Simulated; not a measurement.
# F on Mo(110): change of the work function

How does F on the hollow site change the work function of Mo(110) as the layer fills?

Main program and level: unnamed code; plane-wave DFT, PBE, built-in PAW.

### Step 1. Set-up

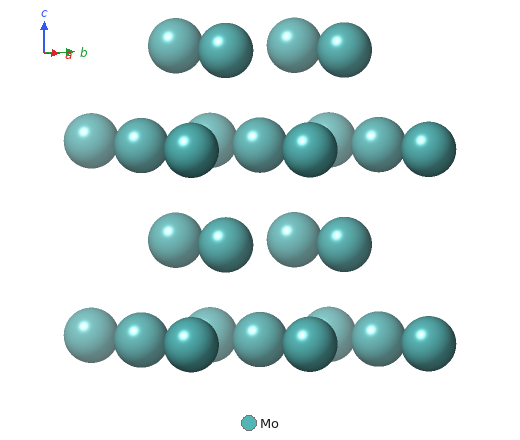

The cell as given, from the side, with the c axis up (molybdenum teal). 2×2×1 cells are drawn. Some periodic images of atoms are drawn too.

The cell holds 4 atoms: 4 Mo. Cell: a = 2.728 Å, b = 2.728 Å, c = 24.682 Å, α = 90.0°, β = 90.0°, γ = 70.5°. Vacuum lies along c.

As a file:

```cif
data_structure
_symmetry_space_group_name_H-M 'P 1'
_symmetry_Int_Tables_number 1
_cell_length_a 2.7280
_cell_length_b 2.7280
_cell_length_c 24.6822
_cell_angle_alpha 90.000
_cell_angle_beta 90.000
_cell_angle_gamma 70.529
_cell_volume 173.18
loop_
_atom_site_label
_atom_site_type_symbol
_atom_site_fract_x
_atom_site_fract_y
_atom_site_fract_z
_atom_site_occupancy
Mo1 Mo 0.00000 0.00000 0.36464 1
Mo2 Mo 0.50000 0.50000 0.45488 1
Mo3 Mo 0.00000 0.00000 0.54512 1
Mo4 Mo 0.50000 0.50000 0.63536 1
```

### Step 2. The clean slab

The bare slab comes first, as the zero from which every change is counted. The two lowest layers are held at bulk places and the upper ones relax. The dipole correction removes the false field that a one-sided slab makes across the periodic vacuum, so each face gets a flat vacuum level of its own.

Input file input.yaml:

```yaml
crystal:
  lattice:
    - [2.2273863607, -1.575, 0.0]
    - [2.2273863607, 1.575, 0.0]
    - [0.0, 0.0, 24.6821590822]
  atoms:
    - { symbol: Mo, position: [0.0, 0.0, 0.3646358477] }
    - { symbol: Mo, position: [0.5, 0.5, 0.4548786159] }
    - { symbol: Mo, position: [0.0, 0.0, 0.5451213841] }
    - { symbol: Mo, position: [0.5, 0.5, 0.6353641523] }
kpoints:
  mp_grid: { grid: [12, 12, 1] }
hamiltonian:
  xc: pbe
scf:
  occupations: { method: fermi_dirac, width: 0.1 }
  convergence: { dr2_threshold: 1.0e-08 }
efield:
  axis: 3
  dipole_correction: true
  ramp_position: 0.97
  ramp_width: 0.06
relax:
  f_tol: 0.02
  max_steps: 60
  constraints: [{ sites: [0, 1] }]
output:
  write_potential: true
  write_density: true
  volumetric_format: npy
```

On the command line:

```
> dft run input.yaml --threads 4 --pin off --max-ram 16384MiB --backend cpu --events-out ev --progress --plain --runs-dir out
```

Numbers of over 12 decimals in the logs are rounded to 6 here.

Log:

```text
Engine: dft, aarch64-unknown-linux-gnu
Pseudopotentials: kind: paw
Pseudopotential: Mo, paw, valence charge 14, recommended cutoff 420 eV (normal), Mo.paw
Functional definition: PBE
  parameter kappa = 0.804
  parameter beta = 0.066725
  exchange = pbe_x(kappa = kappa, mu = beta*pi^2/3)
  correlation = pbe_c(beta = beta)
Crystal: 4 atoms, lattice volume = 173.177 Å³
Basis set: ecut = 420 eV, 3445 PW (Γ), exchange–correlation on 40×40×360 points (8 copies of the dense FFT grid, shifted against one another)
Bands: 34, of which v1, the nominal top of the filled ones, is band 28 counted from 1 (27 counted from 0)
Symmetry: 4 space group operations
k-points: 43 of 144
Non-local potential: Mo, projectors of the file, l = 0: 3, l = 1: 2, l = 2: 2, l = 3: 1
PAW form: soft (Blöchl's): semilocal exchange-correlation on the pseudo side does not see the compensation charge
PAW one-centre angular grid: Mo, 590 points (default); XC on 64 Gauss nodes
Initial density: superposition of atomic densities (neutral atoms: chi_scale 0, normalization atom), corrected by the library's trained network
Initial wavefunctions: pseudopotential atomic-orbital guess
Functional: x = pbe(κ = 0.804, μ = 0.219515), c = pbe(β = 0.066725)
SCF iter   1: F=—  HF=-19821.647128 eV  |F-HF|=—  |Δ(HF+E_count)|=         —  Δρ=3.78e-3  dr2=1.40e-1  ethr=1.77e-3  p=-0.000 e·Å  D=-4.77e-14 V/Å  ΔV_dip=0.00 eV  dr2_dipole=1.17e-6  V_vac-E_F(+/−)=4.86/4.86 eV  ⟨swp⟩=8.9  Hψ=15645  notcnv=0  defer=5
efield: sawtooth ramp at fractional position 0.9700 (set: `efield.ramp_position`, or a place that a band, a saddle search or an elastic batch's reference lends), width 0.0600; the density the first Hamiltonian is built on has a dipole p = -0.000 e·Å; the dipole correction subtracts the counter field D = -4.77e-14 V/Å, which shifts the + side's vacuum level by +0.00 eV against the − side's; the planar-averaged density in the ramp window peaks in size at 1.4e-5 e/Å³
automatic band count: the SCF goes on with 40 bands, as 34 were too few: the levels above may hold too much charge
preconditioner: auto → LDOS  [metal: Δε(μ)=0.026 eV  Ē_g=5.170 eV  σ=0.100 eV  W_gap=0.07  n_scr=16 (ndim 8)  ℏωp=13.8 eV  f_vac=0.563  D(μ)=3.57/eV (n_scr^D=14)  β→1.0]
SCF iter   2: F=—  HF=-19821.643445 eV  |F-HF|=—  |Δ(HF+E_count)|=   3.68e-3  Δρ=1.93e-3  dr2=1.96e-2  ethr=2.50e-4  p=0.000 e·Å  D=4.94e-6 V/Å  ΔV_dip=-0.00 eV  dr2_dipole=1.04e-6  V_vac-E_F(+/−)=4.70/4.70 eV  ⟨swp⟩=2.1  Hψ=2763  notcnv=0  defer=21
SCF iter   3: F=—  HF=-19821.641432 eV  |F-HF|=—  |Δ(HF+E_count)|=   2.01e-3  Δρ=5.02e-4  dr2=1.45e-3  ethr=3.50e-5  p=0.000 e·Å  D=3.71e-6 V/Å  ΔV_dip=-0.00 eV  dr2_dipole=1.26e-7  V_vac-E_F(+/−)=4.72/4.72 eV  ⟨swp⟩=2.2  Hψ=2388  notcnv=0  defer=21
SCF iter   4: F=—  HF=-19821.641192 eV  |F-HF|=—  |Δ(HF+E_count)|=   2.41e-4  Δρ=1.36e-4  dr2=7.48e-5  ethr=2.60e-6  p=0.000 e·Å  D=1.73e-6 V/Å  ΔV_dip=-0.00 eV  dr2_dipole=3.26e-8  V_vac-E_F(+/−)=4.71/4.71 eV  ⟨swp⟩=3.0  Hψ=2598  notcnv=0  defer=21
SCF iter   5: F=—  HF=-19821.641212 eV  |F-HF|=—  |Δ(HF+E_count)|=   2.06e-5  Δρ=3.96e-5  dr2=6.14e-6  ethr=1.34e-7  p=0.000 e·Å  D=1.84e-7 V/Å  ΔV_dip=-0.00 eV  dr2_dipole=7.59e-10  V_vac-E_F(+/−)=4.70/4.70 eV  ⟨swp⟩=2.6  Hψ=2473  notcnv=0  defer=21
SCF iter   6: F=—  HF=-19821.641292 eV  |F-HF|=—  |Δ(HF+E_count)|=   7.97e-5  Δρ=1.55e-5  dr2=8.69e-7  ethr=1.10e-8  p=-0.000 e·Å  D=-9.75e-8 V/Å  ΔV_dip=0.00 eV  dr2_dipole=2.59e-12  V_vac-E_F(+/−)=4.70/4.70 eV  ⟨swp⟩=2.1  Hψ=2413  notcnv=0  defer=21
SCF iter   7: F=—  HF=-19821.641293 eV  |F-HF|=—  |Δ(HF+E_count)|=   4.78e-7  Δρ=4.02e-6  dr2=7.38e-8  ethr=1.55e-9  p=-0.000 e·Å  D=-1.25e-7 V/Å  ΔV_dip=0.00 eV  dr2_dipole=3.69e-11  V_vac-E_F(+/−)=4.69/4.69 eV  ⟨swp⟩=2.1  Hψ=2303  notcnv=0  defer=21
SCF iter   8: F=-19821.641293 eV  HF=-19821.641293 eV  |F-HF|=4.27e-9  |Δ(HF+E_count)|=   8.39e-8  Δρ=1.47e-6  dr2=6.62e-9  ethr=1.79e-11  p=-0.000 e·Å  D=-2.43e-8 V/Å  ΔV_dip=0.00 eV  dr2_dipole=1.83e-12  V_vac-E_F(+/−)=4.69/4.69 eV  ⟨swp⟩=10.7  Hψ=11440  notcnv=0
SCF 1 converged in 8 iterations: F = -19821.641293 eV  dr2 = 6.62e-9
  greatest PAW one-centre occupation: 0.998 electrons in one spin orbital (limit 2), on the Mo atom at site 0 (counted from 0), in its partial waves of l = 0
relax step   1: F+E_penalty+E_count = -19821.64129266 eV  Δ(F+E_penalty+E_count) = +0.000e0 eV  max|allowed force component| = 6.071e-1 eV/Å  Δτ_max = 0.0000 Å  (8 SCF iters, accepted)
Bands: 40, of which v1, the nominal top of the filled ones, is band 28 counted from 1 (27 counted from 0)
Initial density: handed on by an earlier stage of this run
Initial wavefunctions: those handed on with the density
iter 1 solved again at ethr=6.81e-4 eV; its pass at ethr=3.10e-3 eV (dr2=3.81e-1 eV) is discarded
SCF iter   1: F=—  HF=-19821.655302 eV  |F-HF|=—  |Δ(HF+E_count)|=         —  Δρ=9.01e-3  dr2=3.79e-1  ethr=6.81e-4  p=0.000 e·Å  D=7.11e-7 V/Å  ΔV_dip=-0.00 eV  dr2_dipole=2.16e-3  V_vac-E_F(+/−)=4.71/4.71 eV  ⟨swp⟩=1.6  Hψ=6582  notcnv=0  defer=26
efield: sawtooth ramp at fractional position 0.9700 (set: `efield.ramp_position`, or a place that a band, a saddle search or an elastic batch's reference lends), width 0.0600; the density the first Hamiltonian is built on has a dipole p = 0.000 e·Å; the dipole correction subtracts the counter field D = 7.11e-7 V/Å, which shifts the + side's vacuum level by -0.00 eV against the − side's; the planar-averaged density in the ramp window peaks in size at 3.6e-6 e/Å³
preconditioner: auto → LDOS  [metal: Δε(μ)=0.032 eV  Ē_g=5.280 eV  σ=0.100 eV  W_gap=0.08  n_scr=16 (ndim 8)  ℏωp=13.8 eV  f_vac=0.569  D(μ)=3.64/eV (n_scr^D=14)  β→1.0]
SCF iter   2: F=—  HF=-19821.637650 eV  |F-HF|=—  |Δ(HF+E_count)|=   1.77e-2  Δρ=4.01e-3  dr2=1.08e-1  ethr=6.78e-4  p=0.007 e·Å  D=7.44e-3 V/Å  ΔV_dip=-0.18 eV  dr2_dipole=1.22e-3  V_vac-E_F(+/−)=4.51/4.69 eV  ⟨swp⟩=2.3  Hψ=2710  notcnv=0  defer=26
SCF iter   3: F=—  HF=-19821.629266 eV  |F-HF|=—  |Δ(HF+E_count)|=   8.38e-3  Δρ=1.79e-3  dr2=1.82e-2  ethr=1.92e-4  p=0.006 e·Å  D=6.37e-3 V/Å  ΔV_dip=-0.16 eV  dr2_dipole=2.87e-4  V_vac-E_F(+/−)=4.55/4.71 eV  ⟨swp⟩=2.4  Hψ=3010  notcnv=0  defer=26
SCF iter   4: F=—  HF=-19821.625514 eV  |F-HF|=—  |Δ(HF+E_count)|=   3.75e-3  Δρ=4.20e-4  dr2=7.00e-4  ethr=3.26e-5  p=0.007 e·Å  D=7.29e-3 V/Å  ΔV_dip=-0.18 eV  dr2_dipole=1.75e-5  V_vac-E_F(+/−)=4.52/4.70 eV  ⟨swp⟩=3.0  Hψ=2790  notcnv=0  defer=26
[...]
SCF iter   2: F=—  HF=-19821.665870 eV  |F-HF|=—  |Δ(HF+E_count)|=   3.93e-3  Δρ=2.32e-3  dr2=4.41e-2  ethr=1.98e-4  p=0.006 e·Å  D=6.20e-3 V/Å  ΔV_dip=-0.15 eV  dr2_dipole=3.08e-3  V_vac-E_F(+/−)=4.55/4.71 eV  ⟨swp⟩=2.0  Hψ=2812  notcnv=0  defer=26
SCF iter   3: F=—  HF=-19821.662933 eV  |F-HF|=—  |Δ(HF+E_count)|=   2.94e-3  Δρ=8.29e-4  dr2=4.40e-3  ethr=7.87e-5  p=0.006 e·Å  D=6.03e-3 V/Å  ΔV_dip=-0.15 eV  dr2_dipole=6.38e-4  V_vac-E_F(+/−)=4.55/4.70 eV  ⟨swp⟩=2.0  Hψ=2291  notcnv=0  defer=26
SCF iter   4: F=—  HF=-19821.662283 eV  |F-HF|=—  |Δ(HF+E_count)|=   6.51e-4  Δρ=2.74e-4  dr2=4.17e-4  ethr=7.86e-6  p=0.005 e·Å  D=5.31e-3 V/Å  ΔV_dip=-0.13 eV  dr2_dipole=6.02e-5  V_vac-E_F(+/−)=4.57/4.70 eV  ⟨swp⟩=3.5  Hψ=3106  notcnv=0  defer=26
SCF iter   5: F=—  HF=-19821.662246 eV  |F-HF|=—  |Δ(HF+E_count)|=   3.68e-5  Δρ=7.82e-5  dr2=1.95e-5  ethr=7.45e-7  p=0.005 e·Å  D=5.03e-3 V/Å  ΔV_dip=-0.12 eV  dr2_dipole=1.51e-6  V_vac-E_F(+/−)=4.57/4.70 eV  ⟨swp⟩=2.5  Hψ=2546  notcnv=0  defer=26
SCF iter   6: F=—  HF=-19821.662253 eV  |F-HF|=—  |Δ(HF+E_count)|=   7.25e-6  Δρ=2.97e-5  dr2=1.84e-6  ethr=3.47e-8  p=0.005 e·Å  D=4.92e-3 V/Å  ΔV_dip=-0.12 eV  dr2_dipole=6.05e-9  V_vac-E_F(+/−)=4.57/4.70 eV  ⟨swp⟩=2.1  Hψ=2333  notcnv=0  defer=26
SCF iter   7: F=—  HF=-19821.662328 eV  |F-HF|=—  |Δ(HF+E_count)|=   7.45e-5  Δρ=1.27e-5  dr2=5.17e-7  ethr=3.28e-9  p=0.005 e·Å  D=4.84e-3 V/Å  ΔV_dip=-0.12 eV  dr2_dipole=2.83e-8  V_vac-E_F(+/−)=4.58/4.70 eV  ⟨swp⟩=2.1  Hψ=2436  notcnv=0  defer=26
SCF iter   8: F=—  HF=-19821.662328 eV  |F-HF|=—  |Δ(HF+E_count)|=   8.29e-8  Δρ=2.78e-6  dr2=3.22e-8  ethr=9.24e-10  p=0.005 e·Å  D=4.83e-3 V/Å  ΔV_dip=-0.12 eV  dr2_dipole=1.60e-9  V_vac-E_F(+/−)=4.58/4.70 eV  ⟨swp⟩=2.8  Hψ=3061  notcnv=0  defer=26
SCF iter   9: F=-19821.662328 eV  HF=-19821.662328 eV  |F-HF|=6.62e-9  |Δ(HF+E_count)|=   1.90e-8  Δρ=8.02e-7  dr2=1.26e-9  ethr=1.79e-11  p=0.005 e·Å  D=4.82e-3 V/Å  ΔV_dip=-0.12 eV  dr2_dipole=8.06e-15  V_vac-E_F(+/−)=4.58/4.70 eV  ⟨swp⟩=10.1  Hψ=11130  notcnv=0
SCF 3 converged in 9 iterations: F = -19821.662328 eV  dr2 = 1.26e-9
relax step   3: F+E_penalty+E_count = -19821.66232783 eV  Δ(F+E_penalty+E_count) = -2.104e-2 eV  max|allowed force component| = 1.718e-1 eV/Å  Δτ_max = 0.0695 Å  (9 SCF iters, accepted)
SCF iter   1: F=—  HF=-19821.663916 eV  |F-HF|=—  |Δ(HF+E_count)|=         —  Δρ=8.39e-4  dr2=3.50e-3  ethr=6.23e-5  p=0.005 e·Å  D=4.82e-3 V/Å  ΔV_dip=-0.12 eV  dr2_dipole=1.17e-4  V_vac-E_F(+/−)=4.57/4.69 eV  ⟨swp⟩=2.4  Hψ=3395  notcnv=0  defer=26
efield: sawtooth ramp at fractional position 0.9700 (set: `efield.ramp_position`, or a place that a band, a saddle search or an elastic batch's reference lends), width 0.0600; the density the first Hamiltonian is built on has a dipole p = 0.005 e·Å; the dipole correction subtracts the counter field D = 4.82e-3 V/Å, which shifts the + side's vacuum level by -0.12 eV against the − side's; the planar-averaged density in the ramp window peaks in size at 4.2e-6 e/Å³
preconditioner: auto → LDOS  [metal: Δε(μ)=0.010 eV  Ē_g=5.198 eV  σ=0.100 eV  W_gap=0.02  n_scr=16 (ndim 8)  ℏωp=13.8 eV  f_vac=0.567  D(μ)=3.47/eV (n_scr^D=14)  β→1.0]
SCF iter   2: F=—  HF=-19821.663778 eV  |F-HF|=—  |Δ(HF+E_count)|=   1.38e-4  Δρ=4.26e-4  dr2=1.37e-3  ethr=6.24e-6  p=0.004 e·Å  D=4.06e-3 V/Å  ΔV_dip=-0.10 eV  dr2_dipole=2.10e-5  V_vac-E_F(+/−)=4.60/4.70 eV  ⟨swp⟩=2.0  Hψ=2569  notcnv=0  defer=26
SCF iter   3: F=—  HF=-19821.663680 eV  |F-HF|=—  |Δ(HF+E_count)|=   9.75e-5  Δρ=1.70e-4  dr2=1.67e-4  ethr=2.44e-6  p=0.004 e·Å  D=4.18e-3 V/Å  ΔV_dip=-0.10 eV  dr2_dipole=3.14e-6  V_vac-E_F(+/−)=4.59/4.69 eV  ⟨swp⟩=2.0  Hψ=2242  notcnv=0  defer=26
SCF iter   4: F=—  HF=-19821.663648 eV  |F-HF|=—  |Δ(HF+E_count)|=   3.23e-5  Δρ=4.02e-5  dr2=5.53e-6  ethr=2.98e-7  p=0.004 e·Å  D=4.07e-3 V/Å  ΔV_dip=-0.10 eV  dr2_dipole=5.62e-7  V_vac-E_F(+/−)=4.60/4.70 eV  ⟨swp⟩=3.4  Hψ=3040  notcnv=0  defer=26
SCF iter   5: F=—  HF=-19821.663725 eV  |F-HF|=—  |Δ(HF+E_count)|=   7.67e-5  Δρ=1.23e-5  dr2=5.71e-7  ethr=9.88e-9  p=0.004 e·Å  D=3.99e-3 V/Å  ΔV_dip=-0.10 eV  dr2_dipole=4.19e-8  V_vac-E_F(+/−)=4.60/4.70 eV  ⟨swp⟩=2.7  Hψ=2627  notcnv=0  defer=26
SCF iter   6: F=—  HF=-19821.663725 eV  |F-HF|=—  |Δ(HF+E_count)|=   2.10e-7  Δρ=3.79e-6  dr2=5.79e-8  ethr=1.02e-9  p=0.004 e·Å  D=3.95e-3 V/Å  ΔV_dip=-0.10 eV  dr2_dipole=2.24e-9  V_vac-E_F(+/−)=4.60/4.70 eV  ⟨swp⟩=2.3  Hψ=2351  notcnv=0  defer=26
SCF iter   7: F=-19821.663725 eV  HF=-19821.663725 eV  |F-HF|=3.88e-9  |Δ(HF+E_count)|=   3.93e-8  Δρ=1.56e-6  dr2=8.52e-9  ethr=1.79e-11  p=0.004 e·Å  D=3.94e-3 V/Å  ΔV_dip=-0.10 eV  dr2_dipole=2.54e-10  V_vac-E_F(+/−)=4.60/4.70 eV  ⟨swp⟩=10.8  Hψ=11535  notcnv=0
SCF 4 converged in 7 iterations: F = -19821.663725 eV  dr2 = 8.52e-9
relax step   4: F+E_penalty+E_count = -19821.66372504 eV  Δ(F+E_penalty+E_count) = -1.397e-3 eV  max|allowed force component| = 6.160e-3 eV/Å  Δτ_max = 0.0105 Å  (7 SCF iters, accepted)
NSCF: frozen V_eff on 43 k-points
the band table was solved once a step of the walk had ended and its energy, with any forces and stress, was formed, with the checks that follow a solve (8320 applications of the Hamiltonian). They found nothing against the state; the energy, forces and stress were not computed again (output.eigenvalues in the input reference)
SCF converged after 7 iterations
Free energy (F): -19821.663725 eV
Harris-Foulkes:  -19821.663725 eV  (|F-HF|=3.88e-9)
Internal energy: -19821.546906 eV  (E = F + TS)
E sigma→0 (E₀):  -19821.605316 eV
Entropy (-TS):   -0.116819 eV (-29.205 meV/atom)
Fermi energy:    4.749028 eV
Dipole field:    D = 0.003959 V/Å  (p = 0.003789 e·Å, saw-weighted, corrected)
Work function:   Φ+ = 4.5981 eV   Φ− = 4.6959 eV
Levels:          The Fermi level and band energies are counted from a zero that moves with the ramp; work functions are not
--- Per-component energies (eV) ---
  E_band       = -1128.803101
  E_kinetic    = 1758.636077
  E_local      = -73076.344926  (includes V_loc(G=0)·N_el)
  E_nonlocal   = 573.008626
  E_hartree    = 35551.714988
  E_xc         = -730.509318
  E_vxc        = -911.323818  (∫ρ·V_xc dr)
  E_paw        = -12805.328642  (= ΣΔE_a)
  E_vpaw       = -576.218629  (= ΣTr[D̂ρ^β])
  E_aug_tail   = 0.000170  (compensation charges beyond the density's cutoff)
  E_efield     = 0.000007  (sawtooth field / dipole correction)
  E_vefield    = 0.002053  (∫n·V_field dr)
  E_ewald      = 28907.276112
  E_smearing   = -0.116819  (= −TS)
  E_closure    = -0.000000  (closes the sum)
  Σ components = -19821.663725   (vs F -19821.663725, Δ=0.00e0)
--- Forces (eV/Å), atoms counted from 1 ---
  atom   1  Mo     0.00000000     0.00000000     0.48968382
  atom   2  Mo     0.00000000    -0.00000000    -0.48732685
  atom   3  Mo     0.00000000    -0.00000000    -0.00615989
  atom   4  Mo     0.00000000     0.00000000     0.00374740
  max |Σ_I F_I| component: 5.55e-5 eV/Å
--- Band table (eV; the first three rows and the last of 43) ---
  k-point 0: bands = [... 24 lower, 3.2679, 3.3587, 3.5222, 3.7666, 4.8655, 5.1015, 5.8499, 5.9160, ... 8 higher]
  k-point 1: bands = [... 24 lower, 3.1262, 3.2374, 3.5562, 3.9741, 4.5550, 5.1890, 5.4643, 5.7715, ... 8 higher]
  k-point 2: bands = [... 24 lower, 2.9540, 3.0742, 3.7021, 3.9784, 4.4501, 4.6794, 5.6510, 5.7078, ... 8 higher]
  k-point 42: bands = [... 24 lower, 3.2412, 5.2680, 5.2859, 5.5507, 5.7353, 6.1980, 7.4154, 7.7054, ... 8 higher]
--- Relaxed structure (4 steps of the walk, 3 accepted, 0 SCFs on fresh bases) ---
  F+E_penalty+E_count = -19821.66372504 eV   max|allowed force component| = 6.160e-3 eV/Å
  atoms:
    - { symbol: Mo, position: [0.0, 0.0, 0.364636] }
    - { symbol: Mo, position: [0.500000, 0.500000, 0.454879] }
    - { symbol: Mo, position: [-3.9180990042764115e-19, 3.9180990042764115e-19, 0.546022] }
    - { symbol: Mo, position: [0.500000, 0.500000, 0.632974] }
```

It took 25 s on 4 threads of Arm Neoverse V1, shared host; peak memory 0.58 GiB; 100 s of CPU time.

Relaxation path:

```csv
step,energy less that of the first step (eV),largest force component (eV/Å)
1,0.0000,0.6071
2,0.0156,0.8030
3,-0.0210,0.1718
4,-0.0224,0.0062
```

Relaxation step 2 was tried and not accepted.

The run keeps the 4 symmetry operations that it works with, so distortions that break them were not tested.

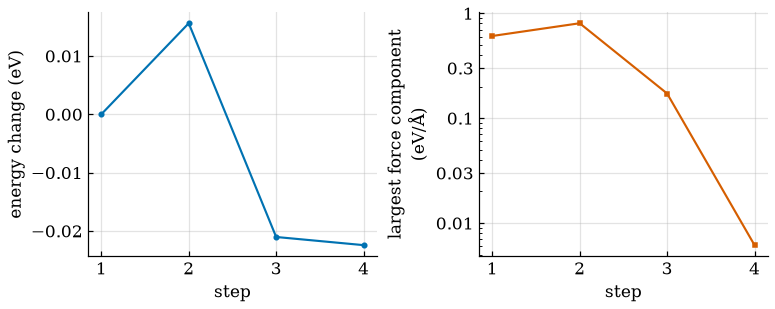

Energy and largest force along the relaxation.

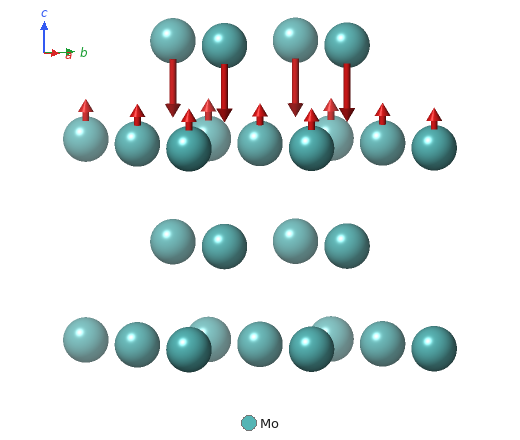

Displacements in the relaxation, exaggerated; the longest in the cell stands for 0.06 Å. 2×2×1 cells are drawn. Some periodic images of atoms are drawn too.

The atoms that moved most (Å):

```csv
atom,dx,dy,dz,length
Mo4,0.000,0.000,-0.059,0.059
Mo3,0.000,0.000,0.022,0.022
```

Numbers from this step:

| Quantity | Value |
| --- | --- |
| energy at zero smearing | -19821.6053 eV |
| work function, upper face | 4.598 eV |
| work function, lower face | 4.696 eV |
| dipole along the normal | 0.003789 e·Å |
| step between the vacuum levels | -0.09771 eV |

Running mean over 2.227 Å of the planar mean; the ramp of the sawtooth is left out. Electron's electrostatic potential energy less the Fermi level against z:

```csv
z (Å),electron's electrostatic potential energy less the Fermi level (eV)
4,4.69
6,4.55
8,-5.98
10,-12.7
12,-12.7
14,-13.4
16,-11.5
18,3.99
20,4.59
```

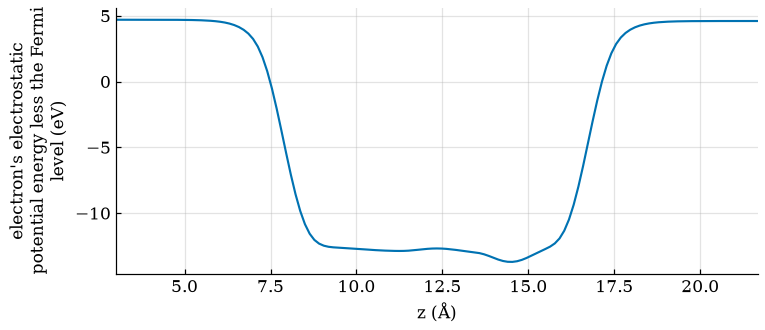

Electron's electrostatic potential energy less the Fermi level against z.

The relaxation took 4 steps and lowered the energy by 0.022 eV; the largest force on the free atoms ends at 0.0062 eV/Å.

The work function of the upper face is 4.60 eV.

(Continued in part 2 of 4.)

[Logs are printed without paths, hosts, clocks, repeated set-up lines and the standing remarks that a program may print on its own settings, such as how far it seeks lower states.]

[Hosts, paths, dates, database ids (printed as entryN), source tags and the programs' standing remarks are cut or masked in the printed files.]

[Maps of the electrostatic potential energy from the program leave out the sawtooth potential of an applied field or a dipole correction, so their vacuum need not be flat; planar profiles and work functions include it.]
